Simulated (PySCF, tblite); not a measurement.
# C₅H₉FO: geometry, infrared bands and NMR shifts

Wanted: the infrared bands and NMR shifts of C₅H₉FO (`CCCCC(=O)F`), by calculation.

The runs use tblite 0.8.0 and PySCF 2.14.0, with density-fitted response routines of our own; the level of theory stands in each step. All values are computed, except where a source is named. Atoms are numbered from 0 throughout.

**1. The starting structure**

16 atoms, charge 0, multiplicity 1; geometry from: force field or distance geometry start.

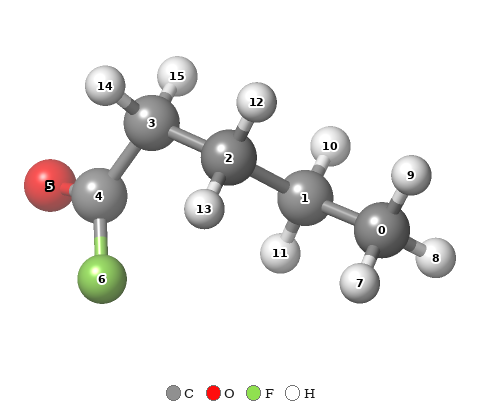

The starting geometry (carbon grey, oxygen red, fluorine green, hydrogen white), atoms numbered.

**2. Geometry optimisation with GFN2-xTB**

Job settings and geometry (Å):

```
{"job": {"kind": "relax", "xc": "GFN2-xTB", "basis": "xTB"}, "charge": 0, "multiplicity": 1}
C     -1.969300     0.724400     0.799900
C     -0.989100     0.010200    -0.105900
C      0.396400    -0.118100     0.576000
C      1.392800    -0.858300    -0.303100
C      1.814800    -0.080700    -1.497200
O      2.322500    -0.566700    -2.505200
F      1.686000     1.258200    -1.481900
H     -1.628900     1.746200     1.033700
H     -2.946200     0.797900     0.306800
H     -2.121100     0.189000     1.748900
H     -1.375000    -0.994100    -0.332600
H     -0.902400     0.548000    -1.041000
H      0.270600    -0.651200     1.532000
H      0.773600     0.883900     0.811900
H      2.294600    -1.058800     0.291600
H      0.973100    -1.821000    -0.613700
```

On the command line:

```
$ OMP_NUM_THREADS=1 python probes_run.py task.json out
```

One launch serves the whole session: the jobs run in the order shown.

Standard output:

```text
step      E/eV     max force
  0    -655.58941    3.989
  1    -655.57796    5.575
  2    -655.71498    0.818
  3    -655.72420    0.384
  4    -655.73489    0.362
  5    -655.73803    0.253
  6    -655.74024    0.095
  7    -655.74104    0.088
  8    -655.74171    0.096
  9    -655.74207    0.059
 10    -655.74237    0.051
 11    -655.74264    0.058
 12    -655.74295    0.065
 13    -655.74333    0.047
 14    -655.74382    0.058
 15    -655.74438    0.067
 16    -655.74493    0.076
 17    -655.74548    0.068
 18    -655.74614    0.066
 19    -655.74698    0.069
 20    -655.74796    0.086
 21    -655.74901    0.094
 22    -655.75012    0.087
 23    -655.75152    0.136
 24    -655.75341    0.220
 25    -655.75564    0.216
 26    -655.75786    0.148
 27    -655.75931    0.322
 28    -655.74704    1.120
 29    -655.76219    0.162
 30    -655.76353    0.122
 31    -655.76590    0.557
 32    -655.76749    0.083
 33    -655.76815    0.085
 34    -655.77005    0.255
 35    -655.77082    0.098
 36    -655.77166    0.063
 37    -655.77230    0.052
 38    -655.77285    0.048
 39    -655.77323    0.054
 40    -655.77355    0.102
 41    -655.77389    0.060
 42    -655.77425    0.046
 43    -655.77479    0.041
 44    -655.77504    0.038
 45    -655.77548    0.051
 46    -655.77581    0.070
 47    -655.77599    0.053
 48    -655.77616    0.055
 49    -655.77628    0.047
 50    -655.77653    0.029
 51    -655.77664    0.033
 52    -655.77676    0.030
 53    -655.77682    0.025
 54    -655.77692    0.023
 55    -655.77703    0.024
 56    -655.77715    0.022
 57    -655.77724    0.030
 58    -655.77733    0.034
 59    -655.77743    0.031
 60    -655.77753    0.022
 61    -655.77760    0.021
 62    -655.77764    0.016
 63    -655.77767    0.012
 64    -655.77769    0.010
 65    -655.77771    0.013
 66    -655.77773    0.018
 67    -655.77775    0.022
 68    -655.77779    0.022
 69    -655.77784    0.016
 70    -655.77789    0.019
 71    -655.77795    0.021
 72    -655.77801    0.024
 73    -655.77810    0.027
 74    -655.77820    0.019
 75    -655.77827    0.014
 76    -655.77831    0.014
 77    -655.77834    0.013
 78    -655.77836    0.011
 79    -655.77838    0.009
```

Step by step: (not every step is listed) (the energy doesn't fall at every step)

| step | energy from step 0 (eV) | largest force (eV/Å) |
| --- | --- | --- |
| 0 | 0.0000 | 3.9891 |
| 1 | 0.0115 | 5.5751 |
| 2 | -0.1256 | 0.8178 |
| 3 | -0.1348 | 0.3836 |
| 4 | -0.1455 | 0.3621 |
| 5 | -0.1486 | 0.2532 |
| 6 | -0.1508 | 0.0954 |
| 7 | -0.1516 | 0.0881 |
| 8 | -0.1523 | 0.0957 |
| 14 | -0.1544 | 0.0577 |
| 20 | -0.1585 | 0.0857 |
| 26 | -0.1685 | 0.1481 |
| 32 | -0.1781 | 0.0826 |
| 38 | -0.1834 | 0.0483 |
| 44 | -0.1856 | 0.0381 |
| 50 | -0.1871 | 0.0291 |
| 56 | -0.1877 | 0.0223 |
| 62 | -0.1882 | 0.0162 |
| 68 | -0.1884 | 0.0220 |
| 74 | -0.1888 | 0.0185 |
| 75 | -0.1889 | 0.0139 |
| 76 | -0.1889 | 0.0141 |
| 77 | -0.1889 | 0.0132 |
| 78 | -0.1889 | 0.0106 |
| 79 | -0.1890 | 0.0086 |

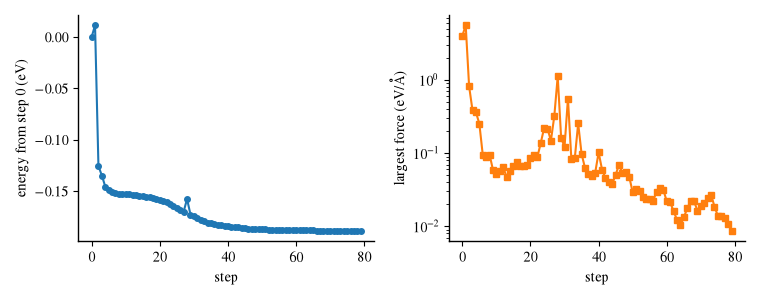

Energy and largest force along the relaxation.

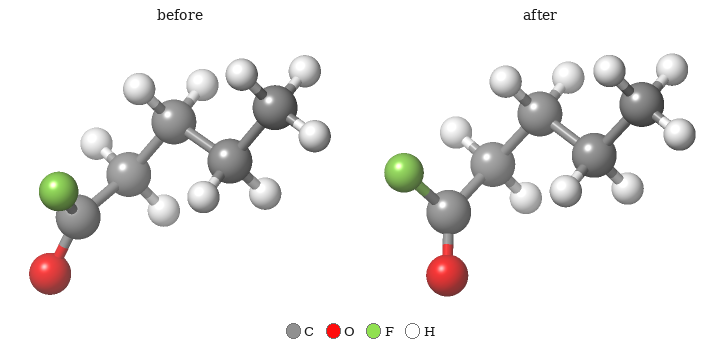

Before and after, at one scale.

Close pairs (by a distance rule), those that changed most:

| bond | before (Å) | after (Å) | change (Å) |
| --- | --- | --- | --- |
| C4–O5 | 1.229 | 1.179 | -0.050 |
| C4–F6 | 1.345 | 1.369 | +0.023 |
| C1–C2 | 1.550 | 1.527 | -0.022 |
| C2–C3 | 1.521 | 1.536 | +0.015 |
| C0–H7 | 1.102 | 1.088 | -0.014 |
| C0–H9 | 1.100 | 1.088 | -0.012 |
| C1–H11 | 1.082 | 1.092 | +0.010 |
| C2–H12 | 1.102 | 1.092 | -0.010 |

The next job starts from the end point, and lists it.

**3. Harmonic vibrations with GFN2-xTB**

Job settings and geometry (Å):

```
{"job": {"kind": "ir", "xc": "GFN2-xTB", "basis": "xTB"}, "charge": 0, "multiplicity": 1}
C     -1.994234     0.700023     0.743620
C     -0.955662    -0.005751    -0.118948
C      0.390132    -0.099270     0.597199
C      1.437439    -0.841659    -0.245556
C      1.724095    -0.112025    -1.513225
O      1.595434    -0.447271    -2.636461
F      2.216128     1.137804    -1.251063
H     -1.662561     1.704953     0.994752
H     -2.941735     0.774583     0.216370
H     -2.157884     0.151212     1.668498
H     -1.307387    -1.010491    -0.363774
H     -0.832611     0.538794    -1.057928
H      0.264080    -0.631170     1.542153
H      0.754650     0.904890     0.822375
H      2.370858    -0.910861     0.318763
H      1.091658    -1.844818    -0.496755
```

Standard output:

```text
mode    cm-1     km/mol
  1      39.2      0.05
  2      72.7      0.25
  3      83.6      2.43
  4     208.0      1.13
  5     238.3      0.25
  6     266.1      0.78
  7     394.0      0.23
  8     439.7      5.16
  9     558.9     24.44
 10     657.7     18.05
 11     775.9     10.53
 12     814.2     73.78
 13     871.2      7.78
 14     903.1     35.04
 15     961.7     20.56
 16    1004.5    119.93
 17    1065.1     21.47
 18    1094.7      2.37
 19    1119.5     37.38
 20    1139.9     67.46
 21    1180.1     12.74
 22    1230.1      3.62
 23    1279.3      0.26
 24    1300.8      9.79
 25    1304.3      5.04
 26    1365.9      0.39
 27    1417.7      1.47
 28    1435.1      8.88
 29    1486.2      0.51
 30    1495.5      0.18
 31    1502.7      3.43
 32    1504.2      2.61
 33    1873.2    452.00
 34    2969.1      9.08
 35    2971.9      5.96
 36    2984.1     20.82
 37    2986.4     38.02
 38    2995.4     32.23
 39    3012.4     25.50
 40    3033.9     52.39
 41    3038.2     44.34
 42    3047.0     28.68
```

Which atoms move in the most intense modes:

| cm⁻¹ | km/mol | atoms |
| --- | --- | --- |
| 814 | 73.8 | F6 27 %, C3 12 %, H10 10 %, H11 10 % |
| 1004 | 119.9 | C4 26 %, H12 16 %, H15 10 % |
| 1120 | 37.4 | C2 21 %, C1 14 %, C3 13 % |
| 1140 | 67.5 | C4 22 %, H15 22 %, C3 17 %, H13 11 % |
| 1873 | 452.0 | C4 61 %, O5 38 % |
| 2986 | 38.0 | H11 39 %, H13 31 %, H12 17 % |
| 3034 | 52.4 | H9 77 %, H7 13 % |
| 3038 | 44.3 | H7 73 %, H9 12 % |

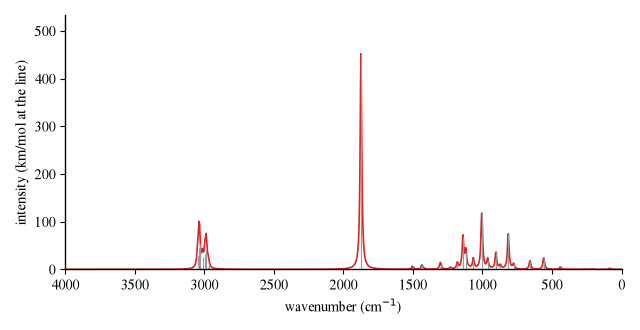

The infrared spectrum from these modes, unscaled. Lines are broadened to a width of 14 cm⁻¹ (Lorentzian).

**4. Chemical shifts: PBE0/pcSseg-1**

The job, as its differences from that of step 3:

```diff
@@ -1,2 +1,2 @@
-{"job": {"kind": "ir", "xc": "GFN2-xTB", "basis": "xTB"}, "charge": 0, "multiplicity": 1}
+{"job": {"kind": "nmr", "xc": "PBE0", "basis": "pcSseg-1"}, "charge": 0, "multiplicity": 1}
 C     -1.994234     0.700023     0.743620
```

With the program's defaults for keys left out, this is: GIAO PBE0/pcSseg-1 NMR shielding, non-relativistic, gas phase.

Standard output:

```text
coarse grid: 13184 points
cycle   1  E = -370.3667605744  dE =  8.498e-01  |g| = 9.093e-01  |ddm| = 3.359e+00
cycle   2  E = -369.9940785492  dE =  3.727e-01  |g| = 1.705e+00  |ddm| = 1.475e+00
cycle   3  E = -370.5144341815  dE = -5.204e-01  |g| = 2.508e-01  |ddm| = 1.040e+00
cycle   4  E = -370.5255619758  dE = -1.113e-02  |g| = 7.283e-02  |ddm| = 1.943e-01
cycle   5  E = -370.5262727782  dE = -7.108e-04  |g| = 2.281e-02  |ddm| = 4.416e-02
cycle   6  E = -370.5263792516  dE = -1.065e-04  |g| = 4.966e-03  |ddm| = 1.746e-02
cycle   7  E = -370.5263837835  dE = -4.532e-06  |g| = 1.334e-03  |ddm| = 3.899e-03
final grid: 127200 points
cycle   8  E = -370.5863374856  dE = -3.048e-05  |g| = 1.357e-02  |ddm| = 2.718e-02
cycle   9  E = -370.5862690102  dE =  6.848e-05  |g| = 2.348e-02  |ddm| = 2.246e-02
cycle  10  E = -370.5863735074  dE = -1.045e-04  |g| = 3.149e-03  |ddm| = 1.437e-02
cycle  11  E = -370.5863754666  dE = -1.959e-06  |g| = 3.154e-04  |ddm| = 2.047e-03
cycle  12  E = -370.5863754764  dE = -9.790e-09  |g| = 1.814e-04  |ddm| = 2.756e-04
cycle  13  E = -370.5863754817  dE = -5.262e-09  |g| = 2.437e-05  |ddm| = 1.147e-04
cycle  14  E = -370.5863754818  dE = -1.163e-10  |g| = 8.561e-06  |ddm| = 2.761e-05
converged SCF energy = -370.5863754818

GIAO shielding tensors (ppm)
atom      isotropic    diamagn.    paramagn.     s11        s22        s33       span
  0 C      170.165     246.059     -75.894    159.114    163.456    187.925     28.811
  1 C      159.934     249.656     -89.722    148.392    159.872    171.539     23.147
  2 C      154.679     250.068     -95.390    144.157    149.512    170.366     26.209
  3 C      149.188     249.751    -100.563    135.030    147.146    165.387     30.357
  4 C       15.275     250.634    -235.359   -109.483     47.960    107.349    216.832
  5 O     -132.606     399.410    -532.017   -422.848   -210.984    236.013    658.861
  6 F      131.185     478.595    -347.410   -119.736    217.320    295.973    415.709
  7 H       30.769      29.864       0.905     26.455     29.128     36.722     10.266
  8 H       30.376      28.481       1.896     25.664     27.630     37.836     12.172
  9 H       30.761      29.572       1.189     26.638     28.739     36.906     10.268
 10 H       30.442      32.684      -2.242     25.476     30.252     35.597     10.121
 11 H       30.318      33.176      -2.858     25.158     31.223     34.575      9.417
 12 H       30.217      32.523      -2.306     25.655     29.656     35.339      9.683
 13 H       29.864      32.772      -2.909     25.688     29.744     34.159      8.470
 14 H       28.924      28.508       0.416     25.452     26.929     34.390      8.938
 15 H       29.461      30.933      -1.472     25.895     28.310     34.177      8.282
```

Run time: 19 s. Hardware: 1 thread of Intel Xeon Platinum 8375C at 2.90GHz, shared host; peak memory 0.84 GiB.

Shifts follow as δ = σ(reference) − σ, with reference shieldings (ppm) from runs at the same level and on the same kind of geometry: 1H TMS 31.72, 13C TMS 186.9, 19F CFCl3 170.9, 17O H2O 336.1. The references are single molecules in the gas phase, so shifts against H2O, NH3 or PH3 are not on the usual liquid scales. Atoms listed in one row are averaged.

| atoms | environment | σ (ppm) | δ (ppm) | δ scaled to CDCl3 |
| --- | --- | --- | --- | --- |
| C4 | carbonyl carbon | 15.3 | 171.6 | 165.6 |
| C3 | sp3 CH2 α to a carbonyl | 149.2 | 37.7 | 34.9 |
| C2 | sp3 CH2 | 154.7 | 32.2 | 29.6 |
| C1 | sp3 CH2 | 159.9 | 27.0 | 24.4 |
| C0 | methyl carbon | 170.2 | 16.8 | 14.4 |
| H14, H15 | hydrogen on an sp3 CH2 α to a carbonyl | 29.19 | 2.52 | 2.49 |
| H12, H13 | hydrogen on an sp3 CH2 | 30.04 | 1.68 | 1.69 |
| H10, H11 | hydrogen on an sp3 CH2 | 30.38 | 1.34 | 1.37 |
| H7, H8, H9 | hydrogen on a methyl carbon | 30.64 | 1.08 | 1.13 |
| O5 | carbonyl oxygen | -132.6 | 468.7 | – |
| F6 | fluorine bonded to C | 131.2 | 39.8 | – |

The scaled column applies a straight-line fit of computed shieldings to shifts measured in CDCl3, and one for carbons that bear F (root-mean-square error 0.16 ppm for H, 1.9 ppm for C).

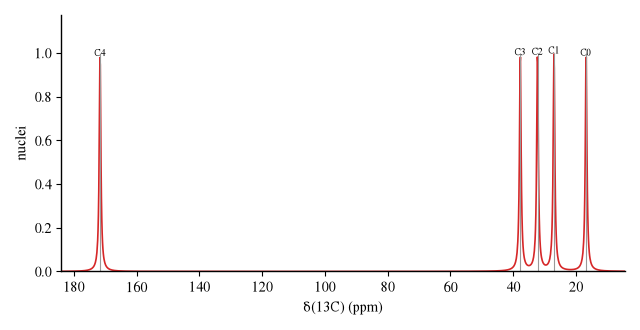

13C lines at the computed shifts, without couplings. Lines are broadened to a width of 0.62 ppm (Lorentzian).

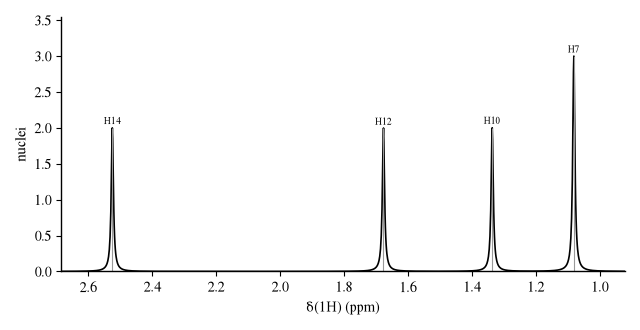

1H lines at the computed shifts, without couplings. Lines are broadened to a width of 0.01 ppm (Lorentzian).

The run also stored atomic charges by several schemes (e):

| atoms | Mulliken | IAO | Hirshfeld | ESP fit |
| --- | --- | --- | --- | --- |
| C0 | -0.26 | -0.42 | -0.11 | -0.43 |
| C1 | -0.29 | -0.25 | -0.07 | 0.23 |
| C2 | -0.27 | -0.25 | -0.06 | 0.01 |
| C3 | -0.23 | -0.32 | -0.07 | -0.45 |
| C4 | 0.50 | 0.62 | 0.24 | 0.71 |
| O5 | -0.33 | -0.38 | -0.23 | -0.47 |
| F6 | -0.29 | -0.30 | -0.10 | -0.25 |

Hirshfeld charges:

C0 -0.11; C1 -0.07; C2 -0.06; C3 -0.07; C4 0.24; O5 -0.23; F6 -0.10; H7 0.04; H8 0.04; H9 0.04; H10 0.04; H11 0.04; H12 0.04; H13 0.04; H14 0.06; H15 0.06

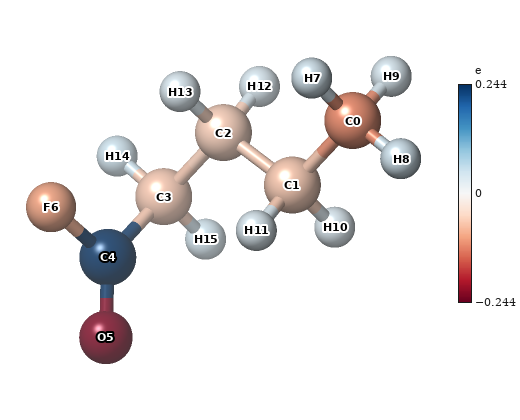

Hirshfeld charges, as colours on the atoms.

Mayer bond orders: C0–C1 1.07, C1–C2 1.02, C2–C3 1.03, C3–C4 1.00, C4–O5 2.09, C4–F6 0.94.

**5. What came out**

| quantity | value |
| --- | --- |
| strongest single infrared mode (GFN2-xTB) | 1873 cm⁻¹, 452 km/mol |
| zero-point energy (GFN2-xTB) | 83.1 kcal/mol |
| 13C shifts against TMS (PBE0/pcSseg-1) | 171.6, 37.7, 32.2, 27.0, 16.8 ppm |
| 1H shifts against TMS (PBE0/pcSseg-1) | 2.52, 1.68, 1.34, 1.08 ppm |
| 17O shifts against H2O (PBE0/pcSseg-1) | 468.7 ppm |
| 19F shifts against CFCl3 (PBE0/pcSseg-1) | 39.8 ppm |

What this shows: Relaxing lowered the energy by 0.189 eV in 79 steps; the bonded pair that moved most is C4–O5, from 1.229 to 1.179 Å. No mode is imaginary among the 42: a minimum at this level. The strongest single mode, at 1873 cm⁻¹, moves mainly C4 and O5. Unscaled tight-binding wavenumbers are off by several per cent, some by more. Its intensities can rank the bands wrongly. The most deshielded hydrogen is H14, H15 (mean) (hydrogen on an sp3 CH2 α to a carbonyl), at 2.52 ppm: α to C=O. At PBE0/pcSseg-1: The widest tensor belongs to O5: span 659 ppm, with a paramagnetic part of -532 ppm.
